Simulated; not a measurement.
**TaSiH$_{6}$O$_{2}$F$_{3}$: nudged elastic band (part 1 of 2)**

- system: TaSiH$_{6}$O$_{2}$F$_{3}$
- method: RHF/def2-SVP

The run did not end well. It belongs to a series of runs on one base structure; here: band between the two ends.

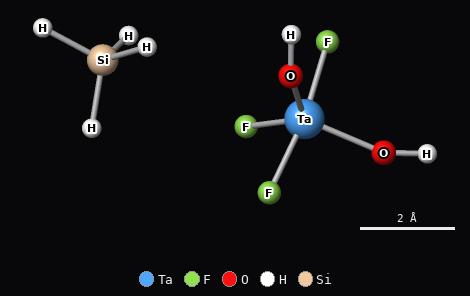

The input geometry (ball-and-stick view, seen at a tilt). Sticks mark near contacts.

Input file
```yaml
crystal:
  periodic: [false, false, false]
  atoms:
    - { symbol: Ta, position_ang: [-0.492654, -0.60845, 0.250664] }
    - { symbol: F, position_ang: [1.255626, -1.343723, 0.091938] }
    - { symbol: O, position_ang: [-0.48673, -1.076671, 2.062009] }
    - { symbol: H, position_ang: [0.089649, -1.459903, 2.705616] }
    - { symbol: F, position_ang: [0.252498, 0.961767, -0.463411] }
    - { symbol: F, position_ang: [-2.096739, 0.362929, 0.468179] }
    - { symbol: O, position_ang: [-1.229684, -1.862445, -0.895779] }
    - { symbol: H, position_ang: [-1.291034, -2.653446, -1.405354] }
    - { symbol: Si, position_ang: [1.717452, 3.212802, 1.606477] }
    - { symbol: H, position_ang: [2.322989, 4.078873, 2.646624] }
    - { symbol: H, position_ang: [2.731865, 2.901167, 0.576557] }
    - { symbol: H, position_ang: [0.562173, 3.908962, 0.999887] }
    - { symbol: H, position_ang: [1.25999, 1.956237, 2.250493] }
basis:
  gaussian: { orbitals: def2-SVP }
hamiltonian:
  xc: hf
neb:
  order_check: false
  images: 7
  f_tol: 0.05
  max_iterations: 60
  final_atoms:
    - { symbol: Ta, position_ang: [-0.44781834, 0.34286387, 0.96697856] }
    - { symbol: F, position_ang: [1.13618713, -1.03614623, -2.13051407] }
    - { symbol: O, position_ang: [-0.8028138, 0.01580138, 2.76758463] }
    - { symbol: H, position_ang: [-0.9552793, -0.07554183, 3.69115117] }
    - { symbol: F, position_ang: [-0.05289201, 0.88509057, -0.86117908] }
    - { symbol: F, position_ang: [-2.21254847, 0.88065425, 0.58532417] }
    - { symbol: O, position_ang: [0.56802843, -1.19727761, 0.64214283] }
    - { symbol: H, position_ang: [0.90890709, -1.57341563, -0.16371288] }
    - { symbol: Si, position_ang: [1.20980619, 2.31429891, 1.72177785] }
    - { symbol: H, position_ang: [2.09410923, 1.81417891, 2.80276296] }
    - { symbol: H, position_ang: [2.02700171, 2.81215746, 0.5925062] }
    - { symbol: H, position_ang: [0.37011589, 3.41706043, 2.25632556] }
    - { symbol: H, position_ang: [0.75259727, -0.22162548, -1.97724791] }
  initial_path:
    images:
      - { positions_ang: [[-0.492654, -0.60845, 0.250664], [1.255626, -1.343723, 0.091938], [-0.48673, -1.076671, 2.062009], [0.089649, -1.459903, 2.705616], [0.252498, 0.961767, -0.463411], [-2.096739, 0.362929, 0.468179], [-1.229684, -1.862445, -0.895779], [-1.291034, -2.653446, -1.405354], [1.717452, 3.212802, 1.606477], [2.322989, 4.078873, 2.646624], [2.731865, 2.901167, 0.576557], [0.562173, 3.908962, 0.999887], [1.25999, 1.956237, 2.250493]] }
      - { positions_ang: [[-0.35684071, -0.45910079, 0.18520578], [1.52349831, -1.00664238, 0.0974158], [-0.38012313, -0.8050381, 2.04792577], [-0.01460156, -1.32135902, 2.61374028], [0.2285134, 0.71356648, -0.83209684], [-1.80341275, 0.68559499, 0.33063668], [-1.15897803, -1.83862175, -0.68378598], [-1.37694412, -2.43502289, -0.8810864], [1.50120213, 2.97115233, 1.59268892], [2.04231096, 3.51090494, 2.70983644], [2.55213068, 2.89587858, 0.66544466], [0.36017153, 3.73312631, 1.15516588], [1.47847428, 1.73366031, 1.89280902]] }
      - { positions_ang: [[-0.22102743, -0.30975158, 0.11974757], [1.79137061, -0.66956176, 0.10289359], [-0.27351625, -0.53340521, 2.03384253], [-0.11885211, -1.18281504, 2.52186456], [0.20452881, 0.46536595, -1.20078268], [-1.5100865, 1.00826098, 0.19309435], [-1.08827205, -1.81479851, -0.47179296], [-1.46285425, -2.21659977, -0.35681881], [1.28495226, 2.72950266, 1.57890084], [1.76163293, 2.94293688, 2.77304889], [2.37239637, 2.89059015, 0.75433232], [0.15817006, 3.55729062, 1.31044475], [1.69695856, 1.51108362, 1.53512503]] }
      - { positions_ang: [[-0.08521414, -0.16040237, 0.05428935], [2.05924292, -0.33248114, 0.10837139], [-0.16690938, -0.26177231, 2.0197593], [-0.22310267, -1.04427106, 2.42998884], [0.18054421, 0.21716543, -1.56946852], [-1.21676026, 1.33092697, 0.05555203], [-1.01756608, -1.79097526, -0.25979994], [-1.54876437, -1.99817666, 0.16744879], [1.06870239, 2.48785299, 1.56511276], [1.48095489, 2.37496882, 2.83626133], [2.19266205, 2.88530173, 0.84321999], [-0.04383141, 3.38145493, 1.46572363], [1.91544284, 1.28850693, 1.17744105]] }
      - { positions_ang: [[0.05059914, -0.01105316, -0.01116886], [2.32711523, 0.00459947, 0.11384919], [-0.0603025, 0.00986059, 2.00567606], [-0.32735323, -0.90572708, 2.33811312], [0.15655962, -0.0310351, -1.93815436], [-0.92343401, 1.65359296, -0.0819903], [-0.94686011, -1.76715201, -0.04780691], [-1.63467449, -1.77975354, 0.69171638], [0.85245252, 2.24620331, 1.55132468], [1.20027686, 1.80700076, 2.89947378], [2.01292774, 2.8800133, 0.93210765], [-0.24583288, 3.20561924, 1.62100251], [2.13392711, 1.06593024, 0.81975706]] }
      - { positions_ang: [[-0.07400523, 0.0774261, 0.23336799], [2.0293832, -0.25558695, -0.44724163], [-0.24593032, 0.01134579, 2.1961532], [-0.48433475, -0.69818076, 2.67637264], [0.10419671, 0.19799632, -1.66891054], [-1.24571262, 1.46035828, 0.08483832], [-0.56813797, -1.62468341, 0.12468052], [-0.9987791, -1.72816907, 0.47785907], [0.94179093, 2.26322721, 1.59393798], [1.42373495, 1.8087953, 2.87529608], [2.01644623, 2.86304934, 0.84720729], [-0.09184569, 3.25847954, 1.77983327], [1.78859465, 0.74404131, 0.12050582]] }
      - { positions_ang: [[-0.1986096, 0.16590536, 0.47790485], [1.73165118, -0.51577338, -1.00833244], [-0.43155815, 0.01283099, 2.38663034], [-0.64131627, -0.49063445, 3.01463215], [0.05183381, 0.42702773, -1.39966672], [-1.56799124, 1.26712361, 0.25166693], [-0.18941584, -1.48221481, 0.29716796], [-0.3628837, -1.67658459, 0.26400175], [1.03112935, 2.28025111, 1.63655127], [1.64719304, 1.81058984, 2.85111837], [2.01996472, 2.84608538, 0.76230692], [0.0621415, 3.31133984, 1.93866403], [1.44326219, 0.42215238, -0.57874542]] }
      - { positions_ang: [[-0.32321397, 0.25438461, 0.7224417], [1.43391915, -0.77595981, -1.56942325], [-0.61718597, 0.01431618, 2.57710749], [-0.79829779, -0.28308814, 3.35289166], [-0.0005291, 0.65605915, -1.1304229], [-1.89026985, 1.07388893, 0.41849555], [0.1893063, -1.33974621, 0.46965539], [0.27301169, -1.62500011, 0.05014444], [1.12046777, 2.29727501, 1.67916456], [1.87065114, 1.81238437, 2.82694067], [2.02348322, 2.82912142, 0.67740656], [0.21612869, 3.36420013, 2.0974948], [1.09792973, 0.10026345, -1.27799667]] }
      - { positions_ang: [[-0.44781834, 0.34286387, 0.96697856], [1.13618713, -1.03614623, -2.13051407], [-0.8028138, 0.01580138, 2.76758463], [-0.9552793, -0.07554183, 3.69115117], [-0.05289201, 0.88509057, -0.86117908], [-2.21254847, 0.88065425, 0.58532417], [0.56802843, -1.19727761, 0.64214283], [0.90890709, -1.57341563, -0.16371288], [1.20980619, 2.31429891, 1.72177785], [2.09410923, 1.81417891, 2.80276296], [2.02700171, 2.81215746, 0.5925062], [0.37011589, 3.41706043, 2.25632556], [0.75259727, -0.22162548, -1.97724791]] }
```

Run as:
```bash
dft run input.yaml --threads 4 --pin off --max-ram 5120MiB --backend cpu --events-out ev --progress --plain --runs-dir out
```

Log
```
Engine: dft, x86_64-unknown-linux-gnu
Functional definition: HF
  exchange = exact_x
  correlation = 0
1549 factors; integrals over basis functions are off by at most 2.4e-4 eV
mean field evaluation 1: about -21670.2146 eV, gradient 6.9e1 eV
mean field evaluation 2: about -21670.3693 eV, gradient 6.9e1 eV
mean field evaluation 4: about -21678.9776 eV, gradient 3.4e0 eV
mean field evaluation 8: about -21679.0609 eV, gradient 2.7e-1 eV
mean field -21679.06118371 eV, -796.6908039059 hartree, gradient 8.9e-6 eV, S^2 0.000000; 0 other end points of the search recorded, 0 dependent functions left out
the calculation of the forces begins
reference -21679.06118371 eV, -796.6908039059 hartree; 38, 38 occupied and 112, 112 virtual orbitals, 1549 factors
1544 factors; integrals over basis functions are off by at most 1.0e-3 eV
mean field evaluation 16: about -21668.4206 eV, gradient 6.7e1 eV
mean field -21677.33277213 eV, -796.6272859518 hartree, gradient 1.1e-5 eV, S^2 0.000000; 0 other end points of the search recorded, 0 dependent functions left out
[... from here on the field's lines of each further geometry are left out, up to the last ...]
NEB iter   1: max|band force component| = 8.400e2 eV/Å  barrier→ = 147.0379 eV  barrier← = 145.3094 eV  Δτ_max = 0.2000 Å  (397 SCF iters)
NEB iter   2: max|band force component| = 1.895e2 eV/Å  barrier→ = 39.9688 eV  barrier← = 38.2404 eV  Δτ_max = 0.2000 Å  (300 SCF iters)
NEB iter   3: max|band force component| = 1.361e2 eV/Å  barrier→ = 25.8889 eV  barrier← = 24.1604 eV  Δτ_max = 0.2000 Å  (305 SCF iters)
NEB iter   4: max|band force component| = 5.785e1 eV/Å  barrier→ = 14.0116 eV  barrier← = 12.2832 eV  Δτ_max = 0.2000 Å  (289 SCF iters)
NEB iter   5: max|band force component| = 3.805e1 eV/Å  barrier→ = 7.5246 eV  barrier← = 5.7962 eV  Δτ_max = 0.2000 Å  (289 SCF iters)
NEB iter   6: max|band force component| = 1.401e1 eV/Å  barrier→ = 4.5129 eV  barrier← = 2.7845 eV  Δτ_max = 0.2000 Å  (286 SCF iters)
NEB iter   7: max|band force component| = 6.334e0 eV/Å  barrier→ = 3.2771 eV  barrier← = 1.5487 eV  Δτ_max = 0.2000 Å  (283 SCF iters)
NEB iter   8: max|band force component| = 7.145e0 eV/Å  barrier→ = 3.8054 eV  barrier← = 2.0770 eV  Δτ_max = 0.1002 Å  (289 SCF iters)
NEB iter   9: max|band force component| = 4.117e0 eV/Å  barrier→ = 2.8408 eV  barrier← = 1.1124 eV  Δτ_max = 0.2000 Å  (289 SCF iters)
NEB iter  10: max|band force component| = 3.018e0 eV/Å  barrier→ = 2.6144 eV  barrier← = 0.8860 eV  Δτ_max = 0.1969 Å  (292 SCF iters)
NEB iter  11: max|band force component| = 3.554e0 eV/Å  barrier→ = 2.3967 eV  barrier← = 0.6683 eV  Δτ_max = 0.1010 Å  (290 SCF iters)
NEB iter  12: max|band force component| = 1.136e0 eV/Å  barrier→ = 2.3606 eV  barrier← = 0.6322 eV  Δτ_max = 0.1984 Å  (277 SCF iters)
NEB iter  13: max|band force component| = 6.571e-1 eV/Å  barrier→ = 2.3578 eV  barrier← = 0.6294 eV  Δτ_max = 0.1985 Å  (274 SCF iters)
NEB iter  14: max|band force component| = 1.420e0 eV/Å  barrier→ = 2.3962 eV  barrier← = 0.6678 eV  Δτ_max = 0.1016 Å  (279 SCF iters)
NEB iter  15: max|band force component| = 5.908e-1 eV/Å  barrier→ = 2.2836 eV  barrier← = 0.5552 eV  Δτ_max = 0.2000 Å  (279 SCF iters)
NEB iter  16: max|band force component| = 5.972e-1 eV/Å  barrier→ = 2.2645 eV  barrier← = 0.5361 eV  Δτ_max = 0.1009 Å  (277 SCF iters)
NEB iter  17: max|band force component| = 4.492e-1 eV/Å  barrier→ = 2.2356 eV  barrier← = 0.5072 eV  CI = image 5  Δτ_max = 0.1017 Å  (280 SCF iters)
NEB iter  18: max|band force component| = 6.153e-1 eV/Å  barrier→ = 2.2423 eV  barrier← = 0.5139 eV  CI = image 5  Δτ_max = 0.0501 Å  (282 SCF iters)
NEB iter  19: max|band force component| = 5.444e-1 eV/Å  barrier→ = 2.2326 eV  barrier← = 0.5042 eV  CI = image 5  Δτ_max = 0.0999 Å  (284 SCF iters)
NEB iter  20: max|band force component| = 5.996e-1 eV/Å  barrier→ = 2.2322 eV  barrier← = 0.5037 eV  CI = image 5  Δτ_max = 0.1008 Å  (279 SCF iters)
NEB iter  21: max|band force component| = 5.448e-1 eV/Å  barrier→ = 2.2297 eV  barrier← = 0.5013 eV  CI = image 5  Δτ_max = 0.2000 Å  (279 SCF iters)
NEB iter  22: max|band force component| = 1.130e0 eV/Å  barrier→ = 2.2303 eV  barrier← = 0.5019 eV  CI = image 5  Δτ_max = 0.1030 Å  (290 SCF iters)
NEB iter  23: max|band force component| = 7.013e-1 eV/Å  barrier→ = 2.2258 eV  barrier← = 0.4974 eV  CI = image 5  Δτ_max = 0.0997 Å  (279 SCF iters)
NEB iter  24: max|band force component| = 4.063e-1 eV/Å  barrier→ = 2.2135 eV  barrier← = 0.4851 eV  CI = image 5  Δτ_max = 0.2000 Å  (281 SCF iters)
NEB iter  25: max|band force component| = 8.269e-1 eV/Å  barrier→ = 2.2481 eV  barrier← = 0.5197 eV  CI = image 6  Δτ_max = 0.1004 Å  (285 SCF iters)
NEB iter  26: max|band force component| = 5.818e-1 eV/Å  barrier→ = 2.1791 eV  barrier← = 0.4507 eV  CI = image 6  Δτ_max = 0.2000 Å  (282 SCF iters)
NEB iter  27: max|band force component| = 5.720e-1 eV/Å  barrier→ = 2.1797 eV  barrier← = 0.4513 eV  CI = image 5  Δτ_max = 0.2000 Å  (279 SCF iters)
NEB iter  28: max|band force component| = 2.816e-1 eV/Å  barrier→ = 2.1689 eV  barrier← = 0.4404 eV  CI = image 5  Δτ_max = 0.2000 Å  (277 SCF iters)
NEB iter  29: max|band force component| = 4.021e-1 eV/Å  barrier→ = 2.1878 eV  barrier← = 0.4594 eV  CI = image 5  Δτ_max = 0.1001 Å  (278 SCF iters)
NEB iter  30: max|band force component| = 3.459e-1 eV/Å  barrier→ = 2.2027 eV  barrier← = 0.4743 eV  CI = image 5  Δτ_max = 0.1001 Å  (279 SCF iters)
NEB iter  31: max|band force component| = 3.638e-1 eV/Å  barrier→ = 2.2202 eV  barrier← = 0.4918 eV  CI = image 5  Δτ_max = 0.1006 Å  (281 SCF iters)
NEB iter  32: max|band force component| = 4.181e-1 eV/Å  barrier→ = 2.2372 eV  barrier← = 0.5088 eV  CI = image 5  Δτ_max = 0.2000 Å  (279 SCF iters)
NEB iter  33: max|band force component| = 4.585e-1 eV/Å  barrier→ = 2.2693 eV  barrier← = 0.5409 eV  CI = image 5  Δτ_max = 0.2000 Å  (272 SCF iters)
NEB iter  34: max|band force component| = 4.602e-1 eV/Å  barrier→ = 2.3010 eV  barrier← = 0.5726 eV  CI = image 5  Δτ_max = 0.1017 Å  (273 SCF iters)
NEB iter  35: max|band force component| = 5.514e-1 eV/Å  barrier→ = 2.3086 eV  barrier← = 0.5802 eV  CI = image 5  Δτ_max = 0.1012 Å  (278 SCF iters)
NEB iter  36: max|band force component| = 6.152e-1 eV/Å  barrier→ = 2.3373 eV  barrier← = 0.6089 eV  CI = image 5  Δτ_max = 0.2000 Å  (279 SCF iters)
NEB iter  37: max|band force component| = 8.496e-1 eV/Å  barrier→ = 2.4186 eV  barrier← = 0.6902 eV  CI = image 5  Δτ_max = 0.1988 Å  (277 SCF iters)
NEB iter  38: max|band force component| = 1.010e0 eV/Å  barrier→ = 2.5129 eV  barrier← = 0.7845 eV  CI = image 5  Δτ_max = 0.1991 Å  (274 SCF iters)
NEB iter  39: max|band force component| = 2.150e0 eV/Å  barrier→ = 2.6943 eV  barrier← = 0.9659 eV  CI = image 5  Δτ_max = 0.1002 Å  (279 SCF iters)
NEB iter  40: max|band force component| = 2.252e0 eV/Å  barrier→ = 2.7127 eV  barrier← = 0.9843 eV  CI = image 5  Δτ_max = 0.2000 Å  (280 SCF iters)
NEB iter  41: max|band force component| = 2.434e0 eV/Å  barrier→ = 2.6809 eV  barrier← = 0.9525 eV  CI = image 5  Δτ_max = 0.1979 Å  (278 SCF iters)
NEB iter  42: max|band force component| = 1.819e0 eV/Å  barrier→ = 2.5543 eV  barrier← = 0.8259 eV  CI = image 5  Δτ_max = 0.1975 Å  (277 SCF iters)
NEB iter  43: max|band force component| = 1.788e0 eV/Å  barrier→ = 2.5202 eV  barrier← = 0.7918 eV  CI = image 5  Δτ_max = 0.2000 Å  (277 SCF iters)
NEB iter  44: max|band force component| = 2.209e0 eV/Å  barrier→ = 2.5212 eV  barrier← = 0.7928 eV  CI = image 5  Δτ_max = 0.2000 Å  (276 SCF iters)
NEB iter  45: max|band force component| = 2.288e0 eV/Å  barrier→ = 2.5115 eV  barrier← = 0.7831 eV  CI = image 5  Δτ_max = 0.2000 Å  (277 SCF iters)
NEB iter  46: max|band force component| = 3.045e0 eV/Å  barrier→ = 2.5738 eV  barrier← = 0.8454 eV  CI = image 5  Δτ_max = 0.1998 Å  (284 SCF iters)
NEB iter  47: max|band force component| = 2.024e0 eV/Å  barrier→ = 2.4510 eV  barrier← = 0.7225 eV  CI = image 5  Δτ_max = 0.1985 Å  (279 SCF iters)
NEB iter  48: max|band force component| = 3.411e0 eV/Å  barrier→ = 2.6637 eV  barrier← = 0.9353 eV  CI = image 5  Δτ_max = 0.1960 Å  (278 SCF iters)
NEB iter  49: max|band force component| = 2.486e0 eV/Å  barrier→ = 2.5387 eV  barrier← = 0.8103 eV  CI = image 5  Δτ_max = 0.1985 Å  (283 SCF iters)
NEB iter  50: max|band force component| = 2.516e0 eV/Å  barrier→ = 2.5698 eV  barrier← = 0.8414 eV  CI = image 5  Δτ_max = 0.2000 Å  (279 SCF iters)
NEB iter  51: max|band force component| = 3.429e0 eV/Å  barrier→ = 2.8591 eV  barrier← = 1.1307 eV  CI = image 5  Δτ_max = 0.2000 Å  (284 SCF iters)
NEB iter  52: max|band force component| = 2.767e0 eV/Å  barrier→ = 2.8235 eV  barrier← = 1.0951 eV  CI = image 5  Δτ_max = 0.2000 Å  (280 SCF iters)
NEB iter  53: max|band force component| = 3.074e0 eV/Å  barrier→ = 3.0070 eV  barrier← = 1.2786 eV  CI = image 5  Δτ_max = 0.1997 Å  (283 SCF iters)
NEB iter  54: max|band force component| = 2.604e0 eV/Å  barrier→ = 3.0942 eV  barrier← = 1.3658 eV  CI = image 5  Δτ_max = 0.1978 Å  (281 SCF iters)
NEB iter  55: max|band force component| = 2.505e0 eV/Å  barrier→ = 3.1876 eV  barrier← = 1.4592 eV  CI = image 5  Δτ_max = 0.1983 Å  (283 SCF iters)
NEB iter  56: max|band force component| = 2.051e0 eV/Å  barrier→ = 3.2113 eV  barrier← = 1.4829 eV  CI = image 5  Δτ_max = 0.1987 Å  (275 SCF iters)
NEB iter  57: max|band force component| = 1.997e0 eV/Å  barrier→ = 3.3771 eV  barrier← = 1.6487 eV  CI = image 5  Δτ_max = 0.1986 Å  (285 SCF iters)
NEB iter  58: max|band force component| = 1.458e0 eV/Å  barrier→ = 3.3464 eV  barrier← = 1.6179 eV  CI = image 5  Δτ_max = 0.2000 Å  (275 SCF iters)
NEB iter  59: max|band force component| = 1.448e0 eV/Å  barrier→ = 3.3399 eV  barrier← = 1.6115 eV  CI = image 5  Δτ_max = 0.1997 Å  (285 SCF iters)
the calculation of the forces begins
reference -21677.17037539 eV, -796.6213179819 hartree; 38, 38 occupied and 112, 112 virtual orbitals, 1549 factors
these checks for a lower state are left out or cut short: starts, cluster_reference, orbital_swaps, neighbouring_geometries, increment
1552 factors; integrals over basis functions are off by at most 8.2e-4 eV
mean field -21676.99133182 eV, -796.6147382521 hartree, gradient 1.5e-5 eV, S^2 0.000000; 0 other end points of the search recorded, 0 dependent functions left out
the calculation of the forces begins
reference -21676.99133182 eV, -796.6147382521 hartree; 38, 38 occupied and 112, 112 virtual orbitals, 1552 factors
NEB iter  60: max|band force component| = 1.191e0 eV/Å  barrier→ = 3.0759 eV  barrier← = 1.3475 eV  CI = image 5  Δτ_max = 0.2000 Å  (277 SCF iters)
```

Time and hardware: the run behind this (13 atoms in its input) lasted 26 min of wall time on 4 threads of Intel Xeon Platinum 8259CL (Skylake/Cascade Lake), with a peak memory of 0.59 GiB. The host was shared, and the program was a development build.
